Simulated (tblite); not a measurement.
# Geometry relaxation, with input and output: C₆H₅ClF (part 1 of 2)

System: C₆H₅ClF, multiplicity 2.
Method: GFN2-xTB geometry optimisation, gas phase (tblite 0.8.0).

It belongs to a series of runs on one base structure; here: H removed from sp2 C.

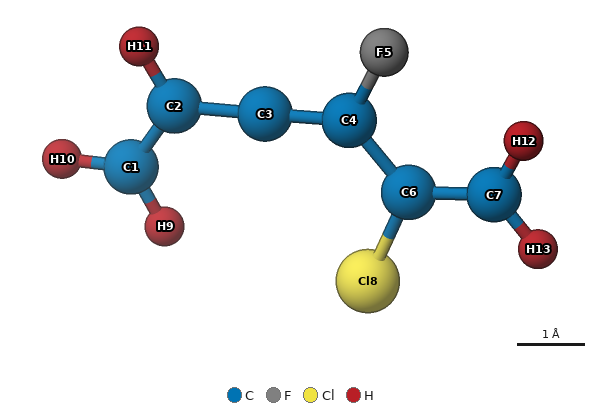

Figure 1. The starting structure (ball-and-stick view, seen at a tilt; atoms are numbered from 1 in the order of the input). Bond lengths as drawn: C–C 1.31 to 1.44 Å, C–Cl 1.74 Å, C–F 1.37 Å and C–H 1.07 to 1.10 Å.

**Summary**

```json
{"quantity": "outcome", "value": "converged"}
{"quantity": "total energy", "value": "−667.3760 eV"}
{"quantity": "hardware", "value": "1 CPU thread, shared host"}
{"quantity": "wall time", "value": "0.83 s"}
{"quantity": "peak memory", "value": "0.23 GiB"}
```

**Input file**
```
{"job": {"kind": "relax", "xc": "GFN2-xTB", "basis": "xTB"}, "charge": 0, "multiplicity": 2}
C      2.493800    -0.105500    -1.270800
C      1.985200    -0.797400    -0.254000
C      0.684700    -0.584500     0.250600
C     -0.521900    -0.403900     0.720300
F     -0.899100    -1.189600     1.779600
C     -1.494500     0.546500     0.233100
C     -2.710700     0.681100     0.769100
Cl    -1.069000     1.581800    -1.096500
H      1.913300     0.662500    -1.774100
H      3.488000    -0.288900    -1.625000
H      2.591700    -1.565900     0.237500
H     -3.035700     0.061700     1.611100
H     -3.430100     1.402500     0.401500
```

The first line tells a small driver script what to run in tblite; the rest is the geometry in Å.

Command:
```bash
OMP_NUM_THREADS=1 python <driver script> task.json out
```

**Log**
```
step      E/eV     max force
  0    -666.71600    1.276
  1    -666.76516    0.497
  2    -666.77814    0.356
  3    -666.78645    0.299
  4    -666.79613    0.203
  5    -666.79961    0.241
  6    -666.80182    0.145
  7    -666.80310    0.120
  8    -666.80438    0.108
  9    -666.80525    0.084
 10    -666.80591    0.064
 11    -666.80648    0.068
 12    -666.80708    0.072
 13    -666.80765    0.082
 14    -666.80810    0.061
 15    -666.80840    0.041
 16    -666.80863    0.039
 17    -666.80883    0.048
 18    -666.80906    0.052
 19    -666.80932    0.047
 20    -666.80963    0.048
 21    -666.80997    0.056
 22    -666.81036    0.061
 23    -666.81084    0.076
 24    -666.81149    0.082
 25    -666.81241    0.089
 26    -666.81357    0.123
 27    -666.81487    0.141
 28    -666.81624    0.119
 29    -666.81737    0.112
 30    -666.81860    0.102
 31    -666.82040    0.153
 32    -666.82279    0.180
 33    -666.82566    0.163
 34    -666.82903    0.174
 35    -666.83332    0.188
 36    -666.83177    0.617
 37    -666.84572    0.278
 38    -666.85316    0.187
 39    -666.86146    0.242
 40    -666.86592    0.213
 41    -666.86946    0.163
 42    -666.87864    0.211
 43    -666.88665    0.186
 44    -666.88801    0.232
 45    -666.89188    0.141
 46    -666.89284    0.103
 47    -666.89372    0.086
 48    -666.89442    0.073
 49    -666.89537    0.088
 50    -666.89651    0.091
 51    -666.89776    0.094
 52    -666.89877    0.088
 53    -666.89951    0.061
 54    -666.90011    0.062
 55    -666.90082    0.076
 56    -666.90194    0.095
 57    -666.90414    0.130
 58    -666.90936    0.206
 59    -666.91606    0.549
 60    -666.93038    0.390
 61    -666.98044    0.417
 62    -667.01069    0.815
 63    -667.04179    0.566
 64    -667.07363    0.528
 65    -667.12112    0.697
 66    -667.14810    0.676
 67    -667.18972    0.537
 68    -667.22806    0.508
 69    -667.25015    0.421
 70    -667.26747    0.329
 71    -667.27674    0.247
 72    -667.28509    0.297
 73    -667.29226    0.193
 74    -667.29909    0.168
 75    -667.30456    0.189
 76    -667.30814    0.195
 77    -667.31114    0.163
 78    -667.31420    0.126
 79    -667.31950    0.160
 80    -667.32564    0.236
 81    -667.33258    0.338
 82    -667.33707    0.276
 83    -667.34142    0.222
 84    -667.34438    0.202
 85    -667.34813    0.238
 86    -667.35095    0.102
 87    -667.35207    0.093
 88    -667.35271    0.088
 89    -667.35420    0.120
 90    -667.35598    0.146
 91    -667.35795    0.128
 92    -667.35940    0.111
 93    -667.36039    0.061
 94    -667.36095    0.057
 95    -667.36131    0.048
 96    -667.36153    0.050
 97    -667.36174    0.045
 98    -667.36199    0.054
 99    -667.36239    0.064
100    -667.36285    0.066
101    -667.36328    0.051
102    -667.36361    0.056
103    -667.36387    0.061
104    -667.36414    0.059
105    -667.36450    0.054
106    -667.36504    0.073
107    -667.36583    0.086
108    -667.36695    0.093
109    -667.36839    0.127
110    -667.36993    0.104
111    -667.37143    0.090
112    -667.37263    0.073
113    -667.37335    0.110
114    -667.37387    0.104
115    -667.37441    0.070
116    -667.37510    0.048
117    -667.37537    0.038
118    -667.37557    0.030
119    -667.37565    0.030
120    -667.37574    0.033
121    -667.37583    0.025
122    -667.37590    0.022
123    -667.37594    0.021
124    -667.37598    0.022
125    -667.37600    0.018
126    -667.37602    0.009
```

**Trajectory as extended XYZ (Å, eV, eV/Å), 17 of the 127 frames kept, from step=0 to step=126**
```
13
Properties=species:S:1:pos:R:3:forces:R:3 step=0 energy=-666.71600
C     2.4938   -0.1055   -1.2708   -0.1840   0.3080  -0.2500
C     1.9852   -0.7974   -0.2540   -0.7040  -0.0290   0.5060
C     0.6847   -0.5845    0.2506    0.7000   0.0010  -0.4490
C    -0.5219   -0.4039    0.7203    1.1660  -0.1550  -0.4950
F    -0.8991   -1.1896    1.7796   -0.6010   0.0720   0.2610
C    -1.4945    0.5465    0.2331   -1.0570   0.2990   0.3340
C    -2.7107    0.6811    0.7691   -0.2750  -0.1870   0.3430
Cl   -1.0690    1.5818   -1.0965    0.2880  -0.3260   0.1680
H     1.9133    0.6625   -1.7741    0.1960  -0.2130   0.1320
H     3.4880   -0.2889   -1.6250    0.1470   0.0000  -0.0870
H     2.5917   -1.5659    0.2375   -0.1650   0.1220  -0.0610
H    -3.0357    0.0617    1.6111    0.2650   0.2790  -0.4500
H    -3.4301    1.4025    0.4015    0.2250  -0.1710   0.0490
13
Properties=species:S:1:pos:R:3:forces:R:3 step=8 energy=-666.80438
C     2.5031   -0.1032   -1.2788    0.0380   0.0130  -0.0350
C     1.9810   -0.7879   -0.2565    0.0110  -0.0150   0.0010
C     0.6932   -0.5681    0.2219   -0.0040   0.0120  -0.0080
C    -0.5019   -0.4005    0.7064   -0.0070   0.0270  -0.0220
F    -0.9527   -1.1578    1.7750    0.0040  -0.0600   0.0620
C    -1.5194    0.5464    0.2550    0.0190  -0.0320   0.0230
C    -2.7294    0.6743    0.7875   -0.0180   0.0220  -0.0120
Cl   -1.0203    1.5323   -1.0737    0.0500  -0.0060  -0.0220
H     1.9261    0.6599   -1.7767    0.0800  -0.0290  -0.0100
H     3.5031   -0.2867   -1.6369   -0.0710   0.0080   0.0320
H     2.5758   -1.5602    0.2386   -0.0800   0.0670  -0.0270
H    -3.0335    0.0564    1.6143    0.0020   0.0170  -0.0170
H    -3.4295    1.3958    0.4060   -0.0250  -0.0240   0.0350
13
Properties=species:S:1:pos:R:3:forces:R:3 step=16 energy=-666.80863
C     2.5073   -0.1008   -1.2843    0.0220   0.0000  -0.0050
C     1.9693   -0.7761   -0.2639    0.0140  -0.0020  -0.0080
C     0.6827   -0.5545    0.2133   -0.0080   0.0250  -0.0200
C    -0.5077   -0.4045    0.7152    0.0000   0.0160  -0.0160
F    -0.9446   -1.1703    1.7837   -0.0010  -0.0130   0.0150
C    -1.5213    0.5434    0.2607   -0.0160  -0.0050   0.0090
C    -2.7332    0.6776    0.7863   -0.0070  -0.0090   0.0150
Cl   -0.9939    1.5141   -1.0699   -0.0120   0.0160  -0.0100
H     1.9529    0.6675   -1.7974    0.0190  -0.0200   0.0100
H     3.5081   -0.2969   -1.6284   -0.0110  -0.0130   0.0180
H     2.5516   -1.5498    0.2394   -0.0030   0.0140  -0.0160
H    -3.0313    0.0582    1.6128   -0.0200  -0.0160   0.0300
H    -3.4442    1.3926    0.4148    0.0220   0.0070  -0.0200
13
Properties=species:S:1:pos:R:3:forces:R:3 step=24 energy=-666.81149
C     2.5279   -0.1055   -1.2874    0.0380   0.0090  -0.0390
C     1.9572   -0.7615   -0.2736    0.0770  -0.0250  -0.0140
C     0.6685   -0.5115    0.1775    0.0210  -0.0110  -0.0060
C    -0.5106   -0.4032    0.7160    0.0090   0.0330  -0.0400
F    -0.9152   -1.1826    1.7836   -0.0050  -0.0260   0.0370
C    -1.5342    0.5343    0.2748   -0.0420   0.0200   0.0090
C    -2.7451    0.6708    0.7995   -0.0340   0.0130   0.0040
Cl   -1.0152    1.5105   -1.0565   -0.0090   0.0230  -0.0270
H     2.0010    0.6675   -1.8196    0.0070   0.0140  -0.0080
H     3.5302   -0.3301   -1.6061    0.0140   0.0050  -0.0110
H     2.5264   -1.5395    0.2351   -0.0230  -0.0470   0.0600
H    -3.0550    0.0600    1.6281   -0.0010  -0.0160   0.0130
H    -3.4404    1.3912    0.4108   -0.0520   0.0080   0.0220
13
Properties=species:S:1:pos:R:3:forces:R:3 step=32 energy=-666.82279
C     2.6159   -0.1385   -1.2928   -0.0260  -0.0050   0.0100
C     1.9480   -0.7368   -0.3013    0.0020   0.0120  -0.0010
C     0.6473   -0.3989    0.0690   -0.0520   0.0740  -0.0540
C    -0.5057   -0.3711    0.6844   -0.0390   0.0460  -0.0480
F    -0.8000   -1.1972    1.7542   -0.0520   0.0400   0.0080
C    -1.5907    0.5295    0.3073    0.0280   0.0210  -0.0270
C    -2.8004    0.6570    0.8442    0.0760  -0.0290  -0.0200
Cl   -1.1190    1.5286   -1.0359   -0.0440   0.0030   0.0140
H     2.1660    0.6520   -1.8686   -0.0290   0.0200   0.0090
H     3.6194   -0.4157   -1.5648   -0.0100  -0.0550   0.0730
H     2.4263   -1.5386    0.2630    0.0160  -0.0370   0.0090
H    -3.1160    0.0493    1.6777    0.0840   0.0410  -0.0900
H    -3.4954    1.3809    0.4460    0.0460  -0.1300   0.1160
13
Properties=species:S:1:pos:R:3:forces:R:3 step=39 energy=-666.86146
C     2.7128   -0.2014   -1.2616   -0.0300  -0.0060   0.0290
C     1.9121   -0.7114   -0.3216    0.0330   0.0330  -0.0950
C     0.6165   -0.2313   -0.1061   -0.1110  -0.1040   0.1880
C    -0.5037   -0.2725    0.5813    0.0520   0.0190  -0.0380
F    -0.6624   -1.1258    1.6592   -0.0890   0.0920  -0.0210
C    -1.6495    0.5744    0.2856    0.0340  -0.0480  -0.0110
C    -2.8270    0.6147    0.9012    0.0500  -0.0300   0.0000
Cl   -1.2934    1.6094   -1.0637   -0.0880   0.0410   0.0120
H     2.3672    0.6096   -1.8813    0.0940  -0.0170  -0.0210
H     3.7053   -0.5767   -1.4347    0.0100   0.0110   0.0080
H     2.2652   -1.5437    0.2958   -0.1280   0.0660  -0.0290
H    -3.0410   -0.0381    1.7300    0.0830  -0.0150  -0.0050
H    -3.6064    1.2933    0.5981    0.0900  -0.0410  -0.0170
13
Properties=species:S:1:pos:R:3:forces:R:3 step=47 energy=-666.89372
C     2.8059   -0.2665   -1.2198   -0.0020   0.0000   0.0100
C     1.8684   -0.6761   -0.3638    0.0210   0.0220  -0.0360
C     0.5960   -0.1081   -0.2412   -0.0250  -0.0390   0.0330
C    -0.5061   -0.1641    0.4712    0.0050  -0.0060   0.0100
F    -0.5935   -1.0006    1.5736   -0.0090   0.0470   0.0020
C    -1.7020    0.6211    0.2415   -0.0110   0.0040   0.0340
C    -2.8187    0.5501    0.9582   -0.0120   0.0050   0.0040
Cl   -1.5367    1.7204   -1.0860   -0.0090  -0.0060  -0.0180
H     2.6123    0.5531   -1.8911    0.0480   0.0070   0.0030
H     3.7727   -0.7348   -1.2817   -0.0280  -0.0040   0.0260
H     2.0538   -1.5250    0.2995    0.0480  -0.0320  -0.0640
H    -2.8909   -0.1454    1.7769   -0.0150   0.0330  -0.0170
H    -3.6654    1.1764    0.7450   -0.0100  -0.0300   0.0120
13
Properties=species:S:1:pos:R:3:forces:R:3 step=55 energy=-666.90082
C     2.8268   -0.2652   -1.2153   -0.0370  -0.0150   0.0340
C     1.8647   -0.6789   -0.3873   -0.0110   0.0390  -0.0160
C     0.5926   -0.1140   -0.2490   -0.0480   0.0190  -0.0060
C    -0.5098   -0.1409    0.4658    0.0320  -0.0520   0.0130
F    -0.5935   -0.9508    1.5903    0.0300   0.0450   0.0310
C    -1.7180    0.6317    0.2393    0.0450  -0.0240   0.0070
C    -2.8263    0.5462    0.9687   -0.0060  -0.0120  -0.0170
Cl   -1.5811    1.7241   -1.0963   -0.0170  -0.0060  -0.0150
H     2.6833    0.5635   -1.8878   -0.0020   0.0130   0.0520
H     3.7789   -0.7644   -1.2442    0.0240   0.0240  -0.0350
H     2.0551   -1.5523    0.2415   -0.0500  -0.0530  -0.0200
H    -2.8845   -0.1465    1.7899    0.0280   0.0010   0.0070
H    -3.6926    1.1480    0.7667    0.0110   0.0220  -0.0350
13
Properties=species:S:1:pos:R:3:forces:R:3 step=63 energy=-667.04179
C     2.8086   -0.1819   -1.1291   -0.0750  -0.0830   0.0870
C     1.8075   -0.8352   -0.4711   -0.0060  -0.0890  -0.0850
C     0.5786   -0.3538   -0.0955    0.2850   0.0110  -0.0790
C    -0.5121   -0.1481    0.5944    0.3130   0.3090  -0.3570
F    -0.5571   -0.4942    1.9301    0.1210   0.0380   0.0580
C    -1.7165    0.5819    0.1809    0.2190   0.0660  -0.3340
C    -2.8240    0.5445    0.9064    0.2130   0.0320  -0.0040
Cl   -1.5575    1.5675   -1.2556    0.0050  -0.3830   0.2900
H     2.7039    0.8053   -1.5333   -0.2440   0.2530   0.1930
H     3.7701   -0.6232   -1.3445   -0.2420  -0.2490   0.1640
H     1.9562   -1.9031   -0.2632   -0.0600   0.1640  -0.1540
H    -2.7544   -0.0641    1.7876   -0.4940  -0.0240   0.1830
H    -3.7077    1.1049    0.6753   -0.0350  -0.0440   0.0400
```

Hardware: one thread of Arm Neoverse V1. The machine was shared with other jobs.
